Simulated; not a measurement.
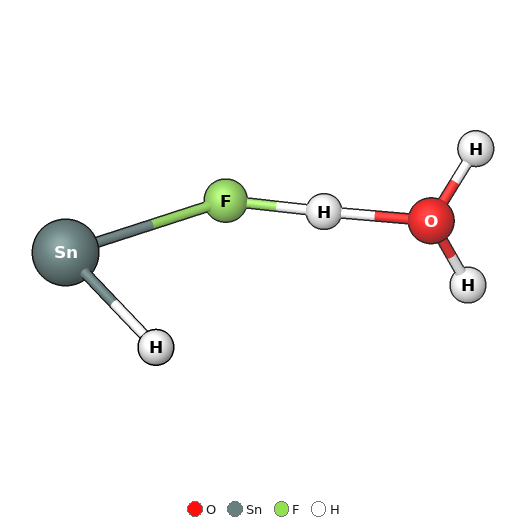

State: charge +1, singlet. The computed structure is the end point of a PBE0-D4/def2-TZVP optimisation. No frequency run is at hand to confirm it as a minimum. Level of theory: RKS PBE0-D4/def2-TZVPP, core potentials on Sn.

Estimate the LUMO energy (Kohn–Sham orbital).

−7.50 eV.

Give the HOMO energy (Kohn–Sham orbital) at this level.

−11.91 eV.

Give the dispersion correction at this level.

−5.6 kJ/mol.

Run time: the PBE0-D4/def2-TZVPP run behind this (7 atoms in its input) took 2.3 s on 2 threads of Arm Neoverse V1. The host was shared, and the program was a development build.
